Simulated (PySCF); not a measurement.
Single-point calculation, with input and output: CmH8O4 (charge +3)

The run: single-point calculation of CmH8O4, charge +3, multiplicity 8. Method and program: UKS PBE0, Cm Stuttgart RSC 1997 with ECP60, O def2-SVP, H def2-SVP; non-relativistic Hamiltonian with a scalar-relativistic core potential; density fitting (PySCF 2.14.0).

It belongs to a series of runs on one base structure; here: finer grid at the relaxed geometry.

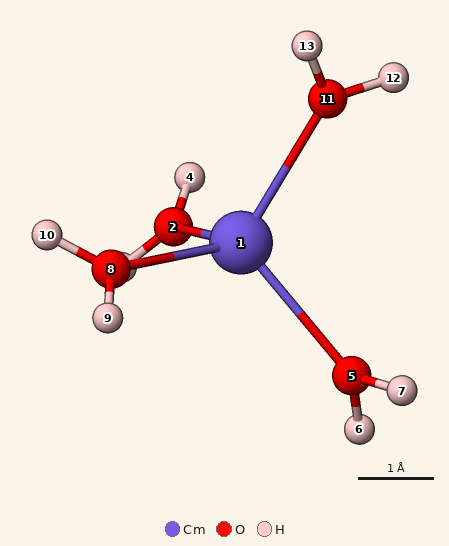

**Figure 1.** The structure as given in the input (ball-and-stick view, seen at a tilt; atoms are numbered from 1 in the order of the input). Sticks mark near contacts.

Key numbers:

- outcome: converged
- total energy: −943.218414 hartree
- ⟨S²⟩: 15.758
- largest force (length of the vector): 0.013 eV/Å
- hardware: 4 threads of Intel Xeon @ 2.50GHz (Skylake/Cascade Lake), 32 GiB of memory available, shared host
- wall time: 92 s (CPU time 6.1 min)
- peak memory: 4.9 GiB

Input file:
```python
mol = gto.M(atom='''
Cm    -0.00007     0.00000     0.00000
O      1.37002     1.36860     1.30406
H      2.17688     1.11826     1.80603
H      1.28090     2.33342     1.46888
O     -1.37014    -1.30407     1.36861
H     -1.28083    -1.46907     2.33345
H     -2.17679    -1.80621     1.11833
O      1.37002    -1.36860    -1.30406
H      1.28090    -2.33342    -1.46888
H      2.17688    -1.11826    -1.80603
O     -1.37014     1.30407    -1.36861
H     -2.17679     1.80621    -1.11833
H     -1.28083     1.46907    -2.33345''',
    basis={'Cm': 'Stuttgart RSC 1997', 'O': 'def2-SVP', 'H': 'def2-SVP'},
    ecp={'Cm': 'Stuttgart RSC 1997'},
    charge=3, spin=7)
mf = dft.UKS(mol, xc='PBE0')
mf.grids.atom_grid = (75, 302)  # f atoms: at least (60, 302), unpruned
mf = mf.density_fit()  # Cm AutoAux, O def2-universal-JKFIT, H def2-universal-JKFIT
mf.conv_tol = 1e-09; mf.max_cycle = 55
mf.kernel(dm0)
```

The script is an equivalent of the set-up of the self-consistent field. The run itself was carried out by a driver, which started from the orbitals of the step before it where there was one and computed the further properties.

Run as:
```bash
OMP_NUM_THREADS=4 python <driver script>
```

Log:
```
init E= -943.218414011558
  HOMO = -0.885987147001  LUMO = -0.599740173211  gap/eV = 7.78918
cycle= 1 E= -943.218414016264  delta_E= -4.71e-09  |g|= 3.58e-05  |ddm|= 0.00269
  HOMO = -0.885985186181  LUMO = -0.59974581296  gap/eV = 7.78897
cycle= 2 E= -943.218414015758  delta_E= 5.06e-10  |g|= 5.24e-05  |ddm|= 9.67e-05
  HOMO = -0.88599042967  LUMO = -0.599743730083  gap/eV = 7.78917
cycle= 3 E= -943.218414016718  delta_E= -9.6e-10  |g|= 1.56e-06  |ddm|= 5.41e-05
  HOMO = -0.88599008901  LUMO = -0.599742989742  gap/eV = 7.78918
Extra cycle  E= -943.218414016713  delta_E= 4.32e-12  |g|= 1.88e-06  |ddm|= 9.73e-06
converged SCF energy = -943.218414016713  <S^2> = 15.757916  2S+1 = 8.0019787
```

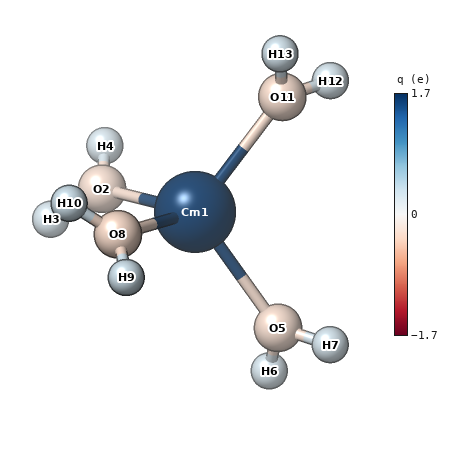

**Figure 2.** Mulliken charges, as the colour of each atom (ball-and-stick view, seen at a tilt; atoms are numbered from 1 in the order of the input). By element: Cm +1.66, O −0.30 and H +0.32 e.
